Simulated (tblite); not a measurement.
Run report: C$_{2}$H$_{9}$OSi$_{2}$, geometry relaxation (part 1 of 2)

System: C$_{2}$H$_{9}$OSi$_{2}$, multiplicity 2.
Method: GFN2-xTB geometry optimisation, gas phase (tblite 0.8.0).

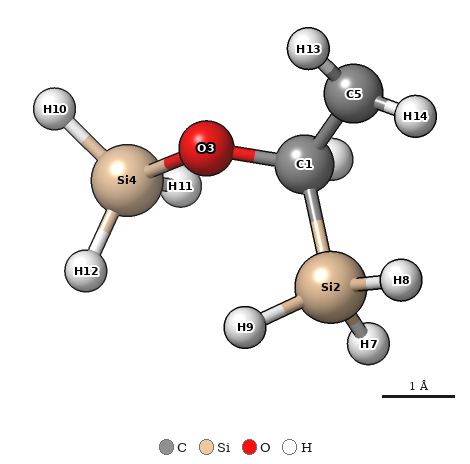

**Figure 1.** The input geometry (ball-and-stick view, seen at a tilt; atoms are numbered from 1 in the order of the input).

**The input**
```
{"job": {"kind": "relax", "xc": "GFN2-xTB", "basis": "xTB"}, "charge": 0, "multiplicity": 2}
C     -0.445387     1.023984    -1.352719
Si     0.967518     1.763435    -0.405558
O     -1.489888     0.729982    -0.501943
Si    -1.661439    -0.769280     0.433859
C     -0.867223     1.942586    -2.401811
H     -0.094075     0.136572    -1.807510
H      2.056128     0.859007    -0.403025
H      1.360774     2.969836    -1.055325
H      0.530186     2.037909     0.907522
H     -3.042758    -1.092172     0.502084
H     -0.931778    -1.801059    -0.213393
H     -1.140771    -0.575255     1.727917
H     -1.822773     2.305496    -2.288838
H     -0.151971     2.600262    -2.760849
```

The first line tells a small driver script what to run in tblite; the rest is the geometry in Å.

Machine: 1 CPU thread, shared host.

Launch command:
```bash
OMP_NUM_THREADS=1 python <driver script> task.json out
```

**The program's output**
```
step      E/eV     max force
  0    -444.32655    3.600
  1    -444.75842    1.543
  2    -444.88727    1.603
  3    -444.93459    0.533
  4    -444.98024    0.499
  5    -445.00601    0.523
  6    -445.02334    0.353
  7    -445.04128    0.304
  8    -445.05849    0.338
  9    -445.07344    0.329
 10    -445.08545    0.291
 11    -445.09692    0.263
 12    -445.10744    0.338
 13    -445.11457    0.271
 14    -445.11994    0.188
 15    -445.12566    0.289
 16    -445.13271    0.301
 17    -445.13985    0.245
 18    -445.14522    0.179
 19    -445.14895    0.186
 20    -445.15212    0.234
 21    -445.15627    0.258
 22    -445.16191    0.218
 23    -445.16503    0.113
 24    -445.16701    0.110
 25    -445.16884    0.101
 26    -445.17046    0.104
 27    -445.17243    0.114
 28    -445.17506    0.138
 29    -445.17819    0.150
 30    -445.18125    0.125
 31    -445.18377    0.116
 32    -445.18562    0.086
 33    -445.18735    0.096
 34    -445.18935    0.133
 35    -445.19170    0.159
 36    -445.19452    0.180
 37    -445.19729    0.127
 38    -445.19791    0.299
 39    -445.19998    0.124
 40    -445.20115    0.076
 41    -445.20235    0.071
 42    -445.20374    0.084
 43    -445.20511    0.090
 44    -445.20680    0.108
 45    -445.20824    0.077
 46    -445.20923    0.065
 47    -445.21014    0.094
 48    -445.21157    0.125
 49    -445.21344    0.135
 50    -445.21581    0.123
 51    -445.21839    0.147
 52    -445.22100    0.139
 53    -445.22380    0.133
 54    -445.22738    0.127
 55    -445.23203    0.121
 56    -445.23644    0.137
 57    -445.23641    0.283
 58    -445.24161    0.174
 59    -445.24493    0.175
 60    -445.24947    0.160
 61    -445.26529    0.171
 62    -445.26739    0.110
 63    -445.26928    0.084
 64    -445.27142    0.095
 65    -445.27239    0.099
 66    -445.27415    0.098
 67    -445.27557    0.093
 68    -445.27706    0.089
 69    -445.27811    0.077
 70    -445.27887    0.068
 71    -445.27952    0.073
 72    -445.28028    0.125
 73    -445.28117    0.130
 74    -445.28204    0.090
 75    -445.28264    0.053
 76    -445.28305    0.067
 77    -445.28360    0.078
 78    -445.28448    0.093
 79    -445.28573    0.098
 80    -445.28708    0.090
 81    -445.28808    0.058
 82    -445.28867    0.056
 83    -445.28915    0.063
 84    -445.28984    0.061
 85    -445.29078    0.068
 86    -445.29177    0.068
 87    -445.29250    0.061
 88    -445.29287    0.077
 89    -445.29324    0.056
 90    -445.29360    0.042
 91    -445.29440    0.046
 92    -445.29478    0.065
 93    -445.29531    0.060
 94    -445.29574    0.053
 95    -445.29616    0.045
 96    -445.29650    0.054
 97    -445.29690    0.091
 98    -445.29759    0.089
 99    -445.30166    0.184
100    -445.29667    0.115
101    -445.28481    0.245
102    -445.29793    0.057
103    -445.29938    0.101
104    -445.30021    0.695
105    -445.30095    0.260
106    -445.30247    0.370
107    -445.29092    0.286
108    -445.30028    0.301
109    -445.27656    0.975
110    -445.30230    0.443
111    -445.30288    0.499
112    -445.30423    0.501
113    -445.30482    0.560
114    -445.30524    0.683
115    -445.30559    0.635
116    -445.30600    0.606
117    -445.30731    0.516
118    -445.30819    0.473
119    -445.30920    0.445
120    -445.30998    0.438
121    -445.31167    0.443
122    -445.31351    0.451
123    -445.31527    0.425
124    -445.31717    0.395
125    -445.31955    0.381
126    -445.32207    0.352
127    -445.32443    0.318
128    -445.32627    0.318
129    -445.32779    0.369
130    -445.32966    0.431
131    -445.33213    0.422
132    -445.33428    0.337
133    -445.33613    0.230
134    -445.33788    0.167
135    -445.33952    0.127
136    -445.34093    0.149
137    -445.34193    0.141
138    -445.34297    0.188
139    -445.34411    0.226
140    -445.34514    0.187
141    -445.34603    0.127
142    -445.34709    0.131
143    -445.34836    0.156
144    -445.34964    0.124
145    -445.35059    0.076
146    -445.35126    0.071
147    -445.35201    0.117
148    -445.35317    0.149
149    -445.35466    0.133
150    -445.35600    0.111
151    -445.35685    0.069
152    -445.35728    0.046
153    -445.35752    0.050
154    -445.35780    0.054
155    -445.35818    0.048
156    -445.35853    0.050
157    -445.35874    0.037
158    -445.35887    0.026
159    -445.35896    0.030
160    -445.35904    0.032
161    -445.35911    0.018
162    -445.35915    0.016
163    -445.35917    0.023
164    -445.35920    0.026
165    -445.35923    0.017
166    -445.35925    0.006
```

**Trajectory as extended XYZ (Å, eV, eV/Å), 29 frames, from step=0 to step=166**
```
14
Properties=species:S:1:pos:R:3:forces:R:3 step=0 energy=-444.32655
C    -0.4454    1.0240   -1.3527   -0.8380   0.1640  -0.6990
Si    0.9675    1.7634   -0.4056    0.8430   0.6480   0.4410
O    -1.4899    0.7300   -0.5019   -1.2490  -2.6790   2.0540
Si   -1.6614   -0.7693    0.4339    0.1150   2.6380  -1.9530
C    -0.8672    1.9426   -2.4018    0.2850  -0.8420   0.5240
H    -0.0941    0.1366   -1.8075    0.5920  -1.4040  -0.5810
H     2.0561    0.8590   -0.4030    0.8860  -0.7360   0.0410
H     1.3608    2.9698   -1.0553    0.3570   0.7290  -0.3090
H     0.5302    2.0379    0.9075   -0.3570   0.2190   1.0690
H    -3.0428   -1.0922    0.5021   -0.8200   0.0680  -0.1490
H    -0.9318   -1.8011   -0.2134    0.5300  -0.6360  -0.5460
H    -1.1408   -0.5753    1.7279    0.5440   0.3290   1.1070
H    -1.8228    2.3055   -2.2888   -1.8590   0.7030  -0.0220
H    -0.1520    2.6003   -2.7608    0.9730   0.7980  -0.9770
14
Properties=species:S:1:pos:R:3:forces:R:3 step=6 energy=-445.02334
C    -0.4730    0.9871   -1.3678    0.0630   0.1200   0.1400
Si    1.0238    1.7919   -0.3565   -0.0600  -0.0470  -0.0270
O    -1.5166    0.6193   -0.4904    0.0100  -0.3260   0.0500
Si   -1.6576   -0.7333    0.4064    0.0570   0.1920  -0.1950
C    -0.9078    1.9759   -2.3469   -0.0290  -0.0080   0.1310
H    -0.0703    0.0613   -1.8239   -0.0200   0.2280  -0.0490
H     2.1240    0.8101   -0.3919   -0.1100   0.1810   0.1030
H     1.4023    3.0287   -1.0686    0.0410  -0.2210   0.2310
H     0.5098    2.0584    0.9919    0.1390  -0.0150  -0.1630
H    -3.0761   -1.0484    0.4680   -0.0520   0.1510  -0.0860
H    -0.9104   -1.8106   -0.2449    0.0400  -0.0780  -0.0180
H    -1.1107   -0.5386    1.7511    0.0640   0.0830  -0.0060
H    -1.9144    2.3517   -2.3130    0.0740  -0.0330   0.0490
H    -0.1567    2.5778   -2.8331   -0.2170  -0.2270  -0.1600
14
Properties=species:S:1:pos:R:3:forces:R:3 step=12 energy=-445.10744
C    -0.4806    1.0001   -1.3366    0.0870   0.1130  -0.3070
Si    1.0113    1.7727   -0.3374    0.0720   0.0870   0.0890
O    -1.5198    0.5550   -0.5256   -0.1150  -0.0020   0.1020
Si   -1.6421   -0.7618    0.3989    0.0380   0.0630  -0.0790
C    -0.9381    2.0108   -2.2759   -0.0390   0.0620  -0.1320
H    -0.0455    0.1333   -1.8643    0.0410  -0.0230  -0.0410
H     2.1320    0.8384   -0.3351    0.0370  -0.1380   0.0500
H     1.4522    2.9952   -0.9948    0.0150   0.0840  -0.0800
H     0.5471    2.0683    1.0022   -0.0810   0.0130   0.1900
H    -3.0851   -0.9494    0.4111    0.0210  -0.0280   0.0360
H    -0.8952   -1.8484   -0.2490   -0.0560  -0.0690   0.1040
H    -1.0771   -0.4918    1.7264    0.0160  -0.0720  -0.0190
H    -1.9518    2.3548   -2.2797   -0.0030   0.0080   0.1370
H    -0.2408    2.4541   -2.9599   -0.0330  -0.0980  -0.0500
14
Properties=species:S:1:pos:R:3:forces:R:3 step=18 energy=-445.14522
C    -0.4649    1.0341   -1.3682    0.0220  -0.0900   0.1080
Si    1.0238    1.7888   -0.2907   -0.1040  -0.0530  -0.0760
O    -1.5016    0.5533   -0.5610    0.0500  -0.0100   0.0460
Si   -1.6260   -0.7528    0.3709   -0.0200  -0.0840   0.0920
C    -0.9640    2.0273   -2.2925    0.0860  -0.0190  -0.0430
H    -0.0174    0.1826   -1.9062    0.1230   0.0060  -0.0040
H     2.1194    0.8138   -0.2725   -0.0680  -0.0180   0.0440
H     1.4805    2.9949   -0.9748   -0.0040   0.0310   0.0060
H     0.5418    2.0715    1.0572   -0.0270  -0.0010  -0.0580
H    -3.0737   -0.9110    0.4001    0.0410  -0.0150   0.0180
H    -0.9155   -1.9053   -0.2026   -0.0580   0.0410  -0.0120
H    -1.0500   -0.5028    1.6985    0.0120  -0.0010  -0.0180
H    -1.9712    2.3785   -2.2004    0.0830   0.1290  -0.0250
H    -0.3145    2.3584   -3.0774   -0.1360   0.0870  -0.0760
14
Properties=species:S:1:pos:R:3:forces:R:3 step=24 energy=-445.16701
C    -0.4444    1.0374   -1.3877   -0.0180   0.0050   0.0020
Si    1.0116    1.7970   -0.2802    0.0120  -0.0100   0.0000
O    -1.4662    0.5366   -0.5675    0.0510   0.0010  -0.0970
Si   -1.6169   -0.7593    0.3749    0.0200  -0.0020   0.0000
C    -0.9643    2.0266   -2.3107   -0.0210  -0.0110  -0.0120
H     0.0434    0.2088   -1.9266   -0.0440  -0.0030   0.0100
H     2.0757    0.7870   -0.2136   -0.0450   0.0420   0.0050
H     1.4908    2.9998   -0.9594   -0.0020  -0.0300   0.0310
H     0.5179    2.0743    1.0661   -0.0480   0.0330  -0.0910
H    -3.0637   -0.8997    0.4077   -0.0180   0.0160   0.0300
H    -0.9505   -1.9375   -0.1828    0.0190  -0.0390  -0.0720
H    -1.0214   -0.5128    1.6899    0.0200   0.0210   0.0570
H    -1.9350    2.4494   -2.1505    0.0180   0.0460   0.0830
H    -0.4106    2.3237   -3.1793    0.0570  -0.0670   0.0550
14
Properties=species:S:1:pos:R:3:forces:R:3 step=30 energy=-445.18125
C    -0.4381    1.0282   -1.4042   -0.0680  -0.0610  -0.0500
Si    0.9927    1.7983   -0.2912    0.0560   0.0570   0.0720
O    -1.4476    0.5031   -0.5901   -0.0830   0.0140   0.0700
Si   -1.5967   -0.7719    0.3812    0.0150   0.0020  -0.0400
C    -0.9724    2.0169   -2.3182   -0.0120  -0.0070   0.1250
H     0.0611    0.2107   -1.9441   -0.0310  -0.0260  -0.0770
H     2.0393    0.7801   -0.1778    0.0130   0.0070   0.0110
H     1.5018    3.0002   -0.9441    0.0130  -0.0160  -0.0480
H     0.4519    2.1076    1.0241   -0.0690   0.0330   0.0250
H    -3.0479   -0.8817    0.4364    0.0180   0.0050   0.0290
H    -0.9669   -1.9574   -0.2154    0.0100   0.0170   0.0630
H    -0.9992   -0.5086    1.7005    0.0170  -0.0460  -0.0990
H    -1.8837    2.5300   -2.0754    0.1110  -0.0230  -0.0260
H    -0.4279    2.2759   -3.2013    0.0090   0.0430  -0.0530
14
Properties=species:S:1:pos:R:3:forces:R:3 step=36 energy=-445.19452
C    -0.4399    1.0009   -1.4236    0.0590   0.0650   0.0140
Si    0.9737    1.8096   -0.2857   -0.1400  -0.0560  -0.0980
O    -1.4491    0.4933   -0.5963   -0.0100  -0.0810   0.0110
Si   -1.5836   -0.7856    0.3724   -0.0270  -0.0020   0.0280
C    -0.9579    2.0120   -2.3130    0.0780   0.0990  -0.0810
H     0.0498    0.1915   -1.9838   -0.0450  -0.0230   0.0730
H     2.0000    0.7839   -0.1320    0.0850  -0.0370   0.0780
H     1.5116    2.9861   -0.9603    0.0180  -0.0040  -0.0460
H     0.3467    2.1587    0.9800   -0.0130   0.0280   0.0330
H    -3.0328   -0.8753    0.4909    0.0250  -0.0020  -0.0200
H    -0.9732   -1.9811   -0.2213   -0.0070   0.0210   0.0150
H    -0.9537   -0.5340    1.6763    0.0530  -0.0210  -0.0510
H    -1.7846    2.6153   -2.0027   -0.0650   0.0310   0.0020
H    -0.4407    2.2559   -3.2205   -0.0120  -0.0180   0.0420
14
Properties=species:S:1:pos:R:3:forces:R:3 step=42 energy=-445.20374
C    -0.4468    0.9955   -1.4253    0.0240   0.0130   0.0550
Si    0.9546    1.8024   -0.2892    0.0020  -0.0080   0.0150
O    -1.4612    0.4772   -0.6083   -0.0410   0.0550  -0.0480
Si   -1.5809   -0.7945    0.3699    0.0020   0.0140  -0.0050
C    -0.9359    2.0396   -2.2977   -0.0540  -0.0200   0.0600
H     0.0266    0.1803   -1.9863    0.0280   0.0070  -0.0190
H     1.9998    0.7954   -0.0847   -0.0350   0.0050   0.0600
H     1.5208    2.9609   -0.9778   -0.0090  -0.0340  -0.0290
H     0.3076    2.1884    0.9617    0.0270  -0.0030  -0.0540
H    -3.0276   -0.8665    0.5018    0.0020  -0.0230   0.0040
H    -0.9711   -1.9896   -0.2174   -0.0150  -0.0450  -0.0400
H    -0.9092   -0.5480    1.6485    0.0480   0.0140   0.0490
H    -1.7594    2.6486   -1.9859   -0.0190   0.0040  -0.0110
H    -0.4508    2.2417   -3.2289    0.0400   0.0210  -0.0390
14
Properties=species:S:1:pos:R:3:forces:R:3 step=48 energy=-445.21157
C    -0.4537    0.9870   -1.4264   -0.0670  -0.0060  -0.0480
Si    0.9342    1.7966   -0.2957    0.0230   0.0210   0.0220
O    -1.4863    0.4687   -0.6287    0.1050  -0.0560   0.0370
Si   -1.5608   -0.7977    0.3670   -0.0160  -0.0520  -0.0030
C    -0.9218    2.0557   -2.2832    0.0280  -0.0050  -0.0280
H     0.0173    0.1780   -1.9997   -0.0260   0.0180   0.0080
H     1.9604    0.7987    0.0164   -0.0300  -0.0150   0.0200
H     1.5275    2.9161   -1.0237    0.0360  -0.0400  -0.0170
H     0.2408    2.2386    0.9047   -0.0060   0.0550   0.0480
H    -3.0026   -0.8780    0.5399    0.0030   0.0130   0.0260
H    -0.9964   -2.0119   -0.2386   -0.0020   0.0480  -0.0140
H    -0.8369   -0.5650    1.6266   -0.0060   0.0260  -0.0700
H    -1.7030    2.7067   -1.9494   -0.0500  -0.0250  -0.0030
H    -0.4521    2.2379   -3.2290    0.0050   0.0170   0.0220
14
Properties=species:S:1:pos:R:3:forces:R:3 step=54 energy=-445.22738
C    -0.4789    0.9807   -1.4241    0.1170   0.0260  -0.0150
Si    0.9110    1.7934   -0.2836   -0.0670  -0.0050  -0.0380
O    -1.4970    0.4429   -0.6349   -0.1030   0.0440  -0.0110
Si   -1.5413   -0.8275    0.3565    0.0270   0.0640  -0.0430
C    -0.9095    2.0825   -2.2545   -0.1080   0.0300   0.0600
H    -0.0162    0.1909   -2.0239    0.0940  -0.0780   0.0190
H     1.8795    0.8018    0.1980   -0.0540  -0.0190  -0.0300
H     1.5769    2.7879   -1.1213    0.0820  -0.0240   0.0550
H     0.1817    2.3610    0.8450    0.0200   0.0630  -0.0460
H    -2.9723   -0.8891    0.6097    0.0270   0.0040   0.0300
H    -1.0218   -2.0282   -0.3052    0.0110  -0.0370   0.0200
H    -0.7217   -0.5562    1.5446   -0.0240  -0.0730   0.0220
H    -1.7067    2.7248   -1.9384   -0.0110  -0.0440  -0.0150
H    -0.4173    2.2666   -3.1875   -0.0100   0.0470  -0.0060
14
Properties=species:S:1:pos:R:3:forces:R:3 step=60 energy=-445.24947
C    -0.4938    0.9732   -1.4292   -0.0360   0.0190   0.0270
Si    0.8686    1.7935   -0.2830    0.0050   0.0030   0.0300
O    -1.5220    0.4337   -0.6535   -0.0370  -0.0300  -0.0560
Si   -1.5120   -0.8451    0.3288    0.0350  -0.0070   0.0470
C    -0.9056    2.1126   -2.2201    0.0370  -0.0380   0.0120
H    -0.0165    0.1890   -2.0313   -0.0280   0.0530   0.0360
H     1.7354    0.8149    0.3868   -0.0460  -0.0420  -0.0500
H     1.6653    2.6041   -1.1907    0.1470   0.0640  -0.0040
H     0.1290    2.5339    0.7302   -0.0170   0.0710  -0.0450
H    -2.9137   -0.9003    0.7073   -0.0010   0.0220  -0.0150
H    -1.0514   -2.0512   -0.3686   -0.0010  -0.0020   0.0110
H    -0.6049   -0.5855    1.4545   -0.0250  -0.0830   0.0330
H    -1.7245    2.7341   -1.9176    0.0080  -0.0910   0.0100
H    -0.3875    2.3244   -3.1332   -0.0400   0.0620  -0.0350
14
Properties=species:S:1:pos:R:3:forces:R:3 step=66 energy=-445.27415
C    -0.4935    0.9795   -1.4253    0.0240   0.0360  -0.0410
Si    0.8515    1.8200   -0.2777   -0.0050  -0.0500  -0.0140
O    -1.5258    0.4030   -0.6838    0.0770   0.0130   0.0500
Si   -1.4890   -0.8660    0.3136   -0.0040  -0.0320   0.0120
C    -0.9062    2.1332   -2.1935   -0.0600   0.0720   0.0290
H     0.0131    0.2211   -2.0316   -0.0040  -0.0160  -0.0080
H     1.5782    0.8014    0.4944   -0.0250   0.0210   0.0120
H     1.8090    2.4635   -1.1706   -0.0010   0.0350  -0.0310
H     0.1240    2.7118    0.6150    0.0100   0.0230  -0.0290
H    -2.8749   -0.8689    0.7549    0.0230  -0.0240  -0.0410
H    -1.0683   -2.0785   -0.4032   -0.0420   0.0260   0.0380
H    -0.5398   -0.6459    1.4136   -0.0430  -0.0410   0.0030
H    -1.7765    2.6871   -1.8993    0.0260  -0.0380   0.0130
H    -0.4352    2.3701   -3.1261    0.0230  -0.0250   0.0060
14
Properties=species:S:1:pos:R:3:forces:R:3 step=72 energy=-445.28028
C    -0.4789    0.9877   -1.4304    0.0060  -0.0070   0.0260
Si    0.8608    1.8228   -0.2850    0.0050   0.1230  -0.0180
O    -1.4914    0.4076   -0.6647   -0.0100  -0.0140   0.0090
Si   -1.4821   -0.8721    0.3179   -0.0160  -0.0250  -0.0080
C    -0.9104    2.1421   -2.1864    0.0070  -0.0230  -0.0110
H     0.0229    0.2343   -2.0452   -0.0100  -0.0460  -0.0200
H     1.5289    0.7969    0.5215    0.0440   0.0080   0.0310
H     1.8342    2.4564   -1.1707   -0.0010  -0.0270  -0.0060
H     0.1338    2.7597    0.5634    0.0220  -0.0120  -0.0020
H    -2.8730   -0.8738    0.7391   -0.0050   0.0130  -0.0170
H    -1.0925   -2.0902   -0.4007    0.0100  -0.0050  -0.0050
H    -0.5448   -0.6884    1.4330   -0.0280  -0.0250   0.0040
H    -1.7910    2.6714   -1.8869   -0.0240   0.0320   0.0190
H    -0.4500    2.3770   -3.1246   -0.0010   0.0070  -0.0030
```

Time and hardware: the GFN2-xTB geometry optimisation behind this (14 atoms in its input) took 2.5 s (wall time) on one thread of Arm Neoverse V2. The machine was shared, so the time is rough.
